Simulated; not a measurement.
**C2H17NSi4Zn: density, localisation and related maps**

The calculation's input:

```
crystal:
  periodic: [false, false, false]
  atoms:
    - {symbol: Zn, position_ang: [-0.928242, 0.180976, -1.787203]}
    - {symbol: C, position_ang: [-2.773933, 0.059165, -0.557388]}
    - {symbol: C, position_ang: [-0.426127, 1.104090, -3.425154]}
    - {symbol: H, position_ang: [-1.572172, -0.689814, -0.292673]}
    - {symbol: N, position_ang: [-0.334884, -1.136199, -0.312939]}
    - {symbol: Si, position_ang: [0.749650, -0.540738, 0.913189]}
    - {symbol: Si, position_ang: [0.691901, -1.766272, 2.910515]}
    - {symbol: Si, position_ang: [2.964216, -0.400905, 0.155154]}
    - {symbol: Si, position_ang: [0.076567, 1.664219, 1.352721]}
    - {symbol: H, position_ang: [-3.453666, -0.231372, -1.364478]}
    - {symbol: H, position_ang: [-2.860308, 1.139986, -0.401679]}
    - {symbol: H, position_ang: [-3.164860, -0.405721, 0.354569]}
    - {symbol: H, position_ang: [-0.797711, 2.131205, -3.417295]}
    - {symbol: H, position_ang: [0.660033, 1.129331, -3.536304]}
    - {symbol: H, position_ang: [-0.847708, 0.599370, -4.297778]}
    - {symbol: H, position_ang: [-0.211762, -2.106911, -0.579742]}
    - {symbol: H, position_ang: [1.126520, -3.172982, 2.679902]}
    - {symbol: H, position_ang: [-0.686241, -1.793176, 3.474489]}
    - {symbol: H, position_ang: [1.605167, -1.152785, 3.914213]}
    - {symbol: H, position_ang: [3.854371, 0.148814, 1.214848]}
    - {symbol: H, position_ang: [3.042093, 0.487360, -1.038940]}
    - {symbol: H, position_ang: [3.474325, -1.745070, -0.236589]}
    - {symbol: H, position_ang: [-0.131416, 2.373762, 0.052688]}
    - {symbol: H, position_ang: [1.139846, 2.381513, 2.106189]}
    - {symbol: H, position_ang: [-1.196061, 1.742354, 2.119985]}
basis:
  gaussian: {orbitals: def2-TZVPP}
hamiltonian: {xc: pbe0, dispersion: d4}
output: {orbitals: {seedname: orbitals}}
```

Run with:

```sh
dft run in.yaml --threads 11 --pin off --events-out ev --progress --plain --max-ram 174080MiB --backend cuda --devices 0, --max-vram 75GiB
```

A transition-state structure; geometry: PBE0-D4/def2-TZVP.

All numbers below come from RKS PBE0-D4/def2-TZVPP.

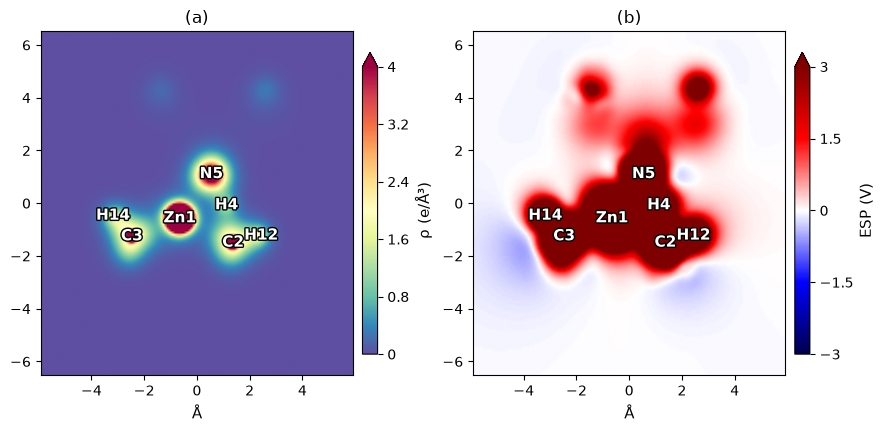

Figure 1. (a) electron density; (b) molecular electrostatic potential on the plane of atoms H4, Zn1 and N5.

Interpret the plot.

Answer. The section cuts through Zn, C, H and N sites.
N5···H4 (1.32 Å): the density falls to about 1 e/Å³ on the way.
C–Zn (1.95 Å): ρ is about 0.76 e/Å³ halfway.
Zn–N (2.06 Å): the density is about 0.52 e/Å³ at the midpoint.
C–Zn (2.22 Å): ρ is about 0.42 e/Å³ halfway.
In this plane, outside the dense part of the molecule, the potential is most negative (−0.6 V) near C3.

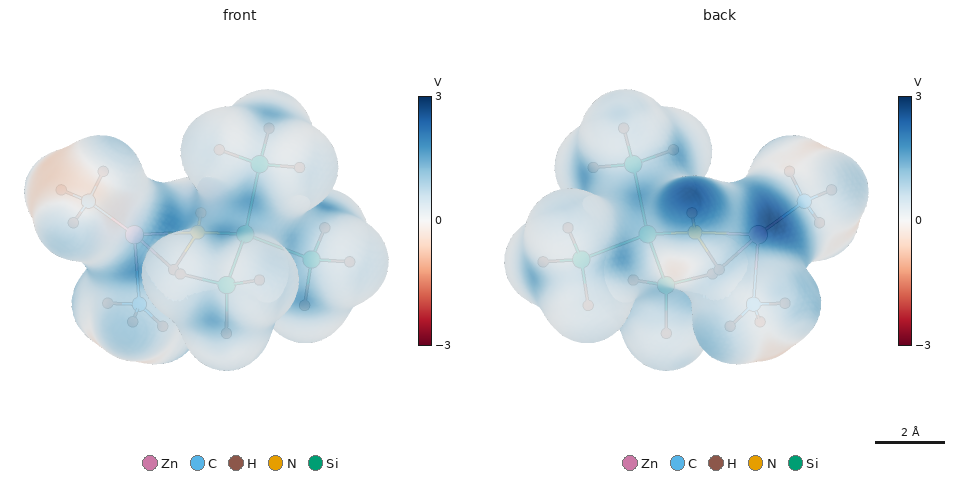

Figure 2. The molecular electrostatic potential painted on the density surface at 0.004 e/bohr³, seen from the front and from behind; red is negative and blue positive.

Describe the electrostatic potential map.

Answer. The most negative region (about −0.5 V) lies over C3, the most positive (about +2.5 V) over Zn1 and H16.

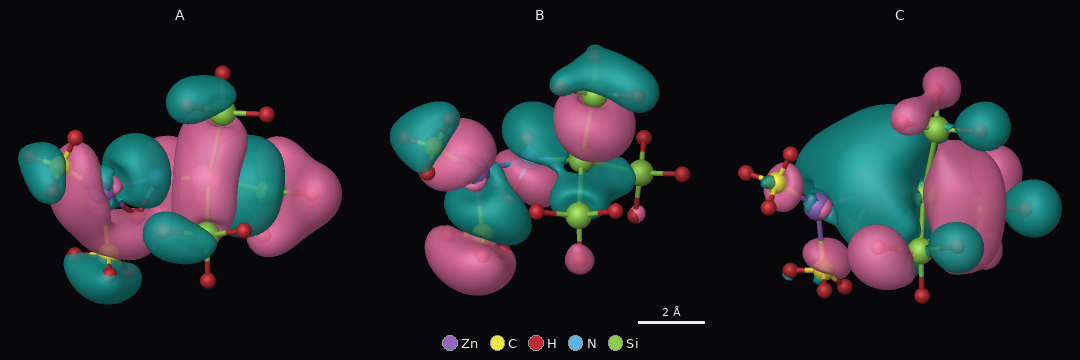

Figure 3. Three frontier orbitals at ±0.05 Å⁻³ᐟ² (teal and pink are the two phases), in no order.

Which picture is the HOMO−1, the HOMO and the LUMO?

Answer. A is the HOMO−1 (−7.21 eV). It lies mainly on N5 (about 20 %), Si7 (about 20 %), Si6 (about 15 %), Zn1 (about 10 %) and C2 (about 5 %). B is the HOMO (−6.56 eV). Its weight (Hirshfeld) is mainly on N5 (about 25 %), C2 (about 25 %), Si8 (about 10 %), Zn1 (about 5 %), Si6 (about 5 %) and C3 (about 5 %). C is the LUMO (−0.80 eV). By Hirshfeld shares it lies mainly on Si6 (about 25 %), Si7 (about 15 %), Si9 (about 10 %), Si8 (about 10 %), N5 (about 5 %) and Zn1 (about 5 %).

What is the HOMO–LUMO gap?

Answer. 5.76 eV between the orbital energies.

Timing: the PBE0-D4/def2-TZVPP run behind this (25 atoms in its input) needed 5 s of wall time on one NVIDIA H100 GPU, with 11 threads of AMD EPYC 7R13. The host was shared, so the time is rough. The program was a development build.
